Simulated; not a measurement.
**Where V_Y (site 2) puts its levels in the gap of Y4S3N2 (C2/m)**

Wanted: the transition levels of a vacancy in Y4S3N2 (C2/m), from a cell of 54 host atoms with 1 Y taken out.

Method: place-levels on PBEsol runs: charge-transition levels and formation energies with image-charge correction and potential alignment at the atomic sites.

## Step 1: Set-up

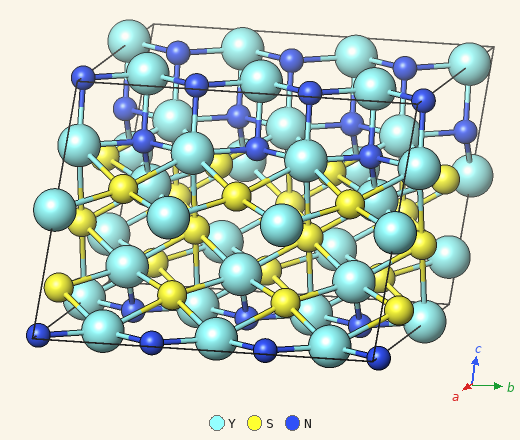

The starting structure, seen slightly off an axis (yttrium teal, sulfur yellow, nitrogen blue). Some periodic images of atoms are drawn too.

The cell holds 53 atoms: 23 Y, 18 S and 12 N. Cell: a = 12.778 Å, b = 11.374 Å, c = 9.763 Å, α = 90.0°, β = 128.5°, γ = 90.0°. It derives from Y4S3N2 (space group C2/m). Nearest the centre at fractional (0.436, 0.667, 0.144): N51 at 2.13 Å, S31 at 2.70 Å, S48 at 2.70 Å, S28 at 2.77 Å, S45 at 2.77 Å, S46 at 2.98 Å, Y22 at 3.61 Å, Y40 at 3.61 Å.

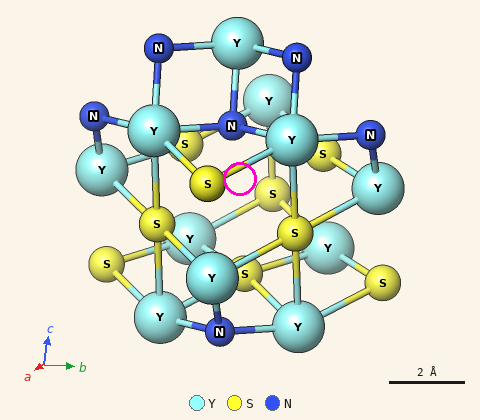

The atoms within 5 Å of the centre. A ring marks the centre wherever it is empty.

Structure file:

```xyz
53
Lattice="12.7781 0.0000 -0.0248 0.0000 11.3745 0.0000 -6.0606 0.0000 7.6537" Properties=species:S:1:pos:R:3 pbc="T T T"
Y    -0.6153    1.8957    4.9602
Y     5.7738    0.0000    4.9478
Y     0.9438    0.0000    2.6811
Y     7.3328    1.8957    2.6687
Y     4.6955    0.0000    1.0893
Y    11.0845    1.8957    1.0769
Y    -4.3670    1.8957    6.5520
Y     2.0220    0.0000    6.5396
S     0.0000    0.0000    0.0000
S     6.3891    1.8957   -0.0124
S    -2.5264    0.0000    5.9982
S     3.8626    1.8957    5.9858
S     2.8549    1.8957    1.6431
S     9.2440    0.0000    1.6307
N    -0.3467    1.8957    2.7567
N     6.0423    0.0000    2.7443
N     0.6752    0.0000    4.8846
N     7.0643    1.8957    4.8722
Y    -0.6153    5.6872    4.9602
Y     5.7738    3.7915    4.9478
Y     0.9438    3.7915    2.6811
Y     7.3328    5.6872    2.6687
Y     4.6955    3.7915    1.0893
Y    11.0845    5.6872    1.0769
Y    -4.3670    5.6872    6.5520
Y     2.0220    3.7915    6.5396
S     0.0000    3.7915    0.0000
S     6.3891    5.6872   -0.0124
S    -2.5264    3.7915    5.9982
S     3.8626    5.6872    5.9858
S     2.8549    5.6872    1.6431
S     9.2440    3.7915    1.6307
N    -0.3467    5.6872    2.7567
N     6.0423    3.7915    2.7443
N     0.6752    3.7915    4.8846
N     7.0643    5.6872    4.8722
Y    -0.6153    9.4787    4.9602
Y     5.7738    7.5830    4.9478
Y     0.9438    7.5830    2.6811
Y     7.3328    9.4787    2.6687
Y    11.0845    9.4787    1.0769
Y    -4.3670    9.4787    6.5520
Y     2.0220    7.5830    6.5396
S     0.0000    7.5830    0.0000
S     6.3891    9.4787   -0.0124
S    -2.5264    7.5830    5.9982
S     3.8626    9.4787    5.9858
S     2.8549    9.4787    1.6431
S     9.2440    7.5830    1.6307
N    -0.3467    9.4787    2.7567
N     6.0423    7.5830    2.7443
N     0.6752    7.5830    4.8846
N     7.0643    9.4787    4.8722
```

The host's dielectric constants go in as inputs: (6.75, 7.00, 6.49) for the electrons alone, principal values (12.97, 15.04, 17.01) with the ions, from a response run on this crystal (DFPT, PBEsol) at that run's own cell.

The cell's shortest repeat is 9.8 Å.

## Step 2: Charge states

Levels follow from differences of total energies between charge states, each relaxed by itself.

Random displacements of about 0.05 Å break the site symmetry at the start, so that the relaxation can reach a distorted minimum if there is one. Forces are taken at one point at (¼, ¼, ¼). The cell holds 3 electrons more than the neutral one, with a uniform background that keeps it neutral on the whole.

The sampling was tested on the host first: at the k-points planned (1x1x1 shifted 0.25 0.25 0.25) its energy lies 0.005 eV an atom from the dense-mesh value, under the bound of 0.02 eV set for this test; that bounds the host's error, not the defect's.

One state's input; the others differ in charge, spin, start and seed, and in occupations where the table says so.

qm3.relax/input.yaml

```yaml
crystal:
  lattice:
    - [12.7781342, 0.0, -0.02476512]
    - [0.0, 3.79148885, 0.0]
    - [-6.06062452, 0.0, 7.65368019]
  atoms:
    - { symbol: "Y", position: [0.25962613, 0.5, 0.64891759] }
    - { symbol: "Y", position: [0.75962613, 0.0, 0.64891759] }
    - { symbol: "Y", position: [0.24037387, 0.0, 0.35108241] }
    - { symbol: "Y", position: [0.74037387, 0.5, 0.35108241] }
    - { symbol: "Y", position: [0.43563346, 0.0, 0.14373379] }
    - { symbol: "Y", position: [0.93563346, 0.5, 0.14373379] }
    - { symbol: "Y", position: [0.06436654, 0.5, 0.85626621] }
    - { symbol: "Y", position: [0.56436654, 0.0, 0.85626621] }
    - { symbol: S, position: [0.0, 0.0, 0.0] }
    - { symbol: S, position: [0.5, 0.5, 0.0] }
    - { symbol: S, position: [0.17425596, 0.0, 0.78426089] }
    - { symbol: S, position: [0.67425596, 0.5, 0.78426089] }
    - { symbol: S, position: [0.32574404, 0.5, 0.21573911] }
    - { symbol: S, position: [0.82574404, 0.0, 0.21573911] }
    - { symbol: "N", position: [0.14391518, 0.5, 0.36064226] }
    - { symbol: "N", position: [0.64391518, 0.0, 0.36064226] }
    - { symbol: "N", position: [0.35608482, 0.0, 0.63935774] }
    - { symbol: "N", position: [0.85608482, 0.5, 0.63935774] }
  supercell: [1, 3, 1]
  defects: [{ vacancy: 40 }]
total_charge: -3
basis:
  ecutwfc: 420
  xc_grid: 2
hamiltonian:
  xc: pbesol
kpoints:
  mp_grid: { grid: [1, 1, 1], shift: [0.25, 0.25, 0.25] }
scf:
  occupations: { method: fixed }
  max_iter: 60
output:
  forces: true
  charged_corrections:
    epsilon: [6.75, 7.0, 6.49]
    static_epsilon: [[14.06, 0.0, 1.03], [0.0, 17.01, 0.0], [1.03, 0.0, 13.95]]
relax:
  f_tol: 0.02
  max_steps: 80
  random_displacement: { amplitude: 0.05, seed: 5411 }
checkpoint:
  write: "../qm3.relax.run"
  compress: false
  write_wavefunctions: true
  write_every: 100000
```

Command:

```sh
> dft run input.yaml --threads 8 --pin off --max-ram 14131MiB --backend cpu --events-out ev --progress --plain --runs-dir out
```

Defect states can disperse in a cell of this size, so the energy is taken again at a 2×2×2 shifted mesh, on the relaxed structure.

The run of this state that the levels use, under PBEsol:

qm3.point/input.yaml

```yaml
crystal:
  checkpoint: "../qm3.relax.run"
  host: checkpoint
total_charge: -3
basis:
  ecutwfc: 420
  xc_grid: 2
hamiltonian:
  xc: pbesol
kpoints:
  mp_grid: { grid: [2, 2, 2], shift: [0.5, 0.5, 0.5] }
scf:
  occupations: { method: fermi_dirac, width: 0.01 }
  max_iter: 60
output:
  forces: true
  eigenvalues: true
  charged_corrections:
    epsilon: [6.75, 7.0, 6.49]
    static_epsilon: [[14.06, 0.0, 1.03], [0.0, 17.01, 0.0], [1.03, 0.0, 13.95]]
    defect_position: [0.435633, 0.666667, 0.143734]
  eigenstates: { localisation: true }
  populations: true
  band_densities: [{ bands: [v1, v1] }, { bands: [c1, c1] }]
  write_density: true
  write_potential: true
  volumetric_format: npy
  elf: true
checkpoint:
  read: "../qm3.relax.run"
  write: "../qm3.point.run"
  compress: false
  write_wavefunctions: false
  write_every: 100000
```

Relaxations under PBEsol at one point at (¼, ¼, ¼); times on 8 threads of Arm Neoverse V1, shared host:

```tsv
charge	moment (μB)	occupations	outcome	steps	largest displacement against the far atoms (Å)	time
−3	0	fixed	converged	6	0.42	47 s
−2	1	fixed	converged	6	0.43	1.9 min
−1	0	fixed	converged	6	0.44	52 s
−1	2	fixed	converged	7	0.45	2.2 min
0	1	fixed	converged	8	0.47	3.4 min
0	3	fixed	converged	7	0.46	2.6 min
+1	0	fixed	not converged	-	-	27 s
+1	0	fermi-dirac	converged	7	0.48	63 s
+1	2	fixed	converged	8	0.48	3.4 min
```

Single points under PBEsol at a 2×2×2 shifted mesh; times on 8 threads of Arm Neoverse V1, shared host:

```tsv
charge	moment (μB)	occupations	outcome	time
−3	0	fermi-dirac	converged	53 s
−2	1	fermi-dirac	converged	2.3 min
−1	0	fermi-dirac	converged	58 s
−1	2	fermi-dirac	converged	2.7 min
0	1	fermi-dirac	converged	3.1 min
0	3	fermi-dirac	converged	2.7 min
+1	0	fermi-dirac	converged	65 s
+1	2	fermi-dirac	converged	2.5 min
```

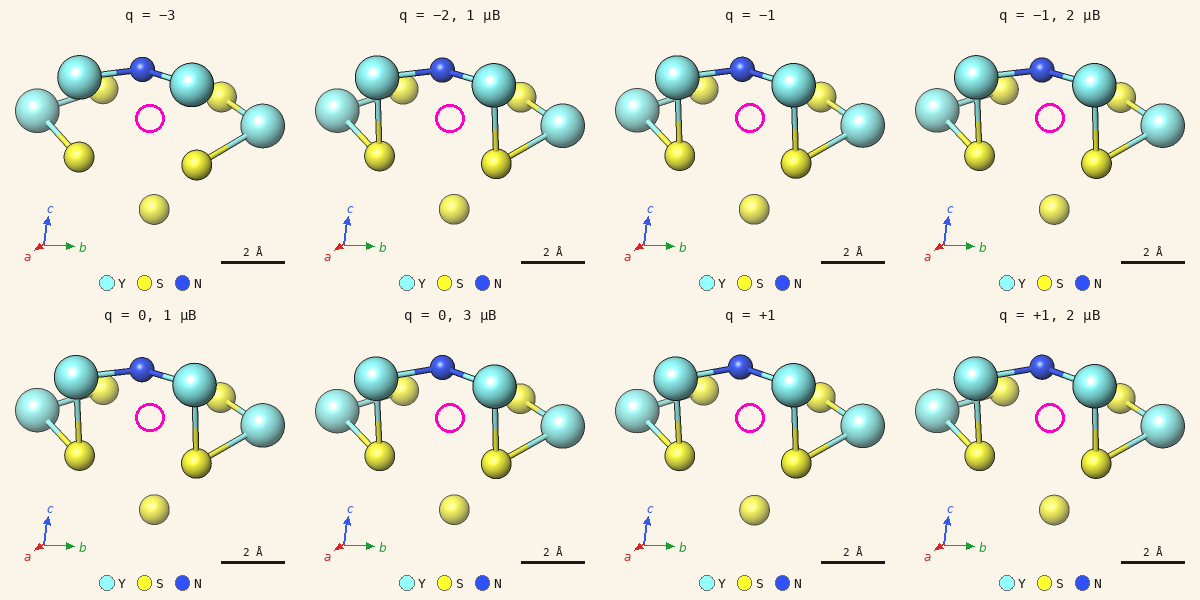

The structures near the centre after relaxation with PBEsol, by charge. A ring marks the centre wherever it is empty. Bonds to atoms that aren't drawn are left out.

Distances (Å) from the ideal centre to the nearest atoms after relaxation with PBEsol:

```tsv
charge	moment (μB)	1.	2.	3.	4.	5.	6.
−3	0	N 2.39	S 2.78	S 2.78	S 2.83	S 2.83	S 3.40
−2	1	N 2.37	S 2.77	S 2.77	S 2.80	S 2.80	S 3.40
−1	0	N 2.41	S 2.77	S 2.78	S 2.78	S 2.79	S 3.41
−1	2	N 2.36	S 2.76	S 2.76	S 2.80	S 2.81	S 3.43
0	1	N 2.37	S 2.75	S 2.75	S 2.81	S 2.81	S 3.45
0	3	N 2.45	S 2.73	S 2.74	S 2.80	S 2.80	S 3.44
+1	0	N 2.49	S 2.74	S 2.75	S 2.79	S 2.80	S 3.46
+1	2	N 2.46	S 2.73	S 2.75	S 2.79	S 2.80	S 3.45
```

[end of part 1 of 3]

[Logs are printed without paths, hosts, clocks, repeated set-up lines and the standing remarks that a program may print on its own settings, such as how far it seeks lower states.]

[Hosts, paths, dates, database ids (printed as entryN), source tags and the programs' standing remarks are cut or masked in the printed files.]

[Where a table of states has a column of steps, it counts the stored structures, which are thinned; the runs took as many ionic steps or more.]

[A defect's name tells the site on which it was built; relaxed atoms can leave that site.]

[For some hosts the program warned that the k-mesh of the response run may be too coarse for force constants and the static dielectric constant; such warnings are not shown here.]
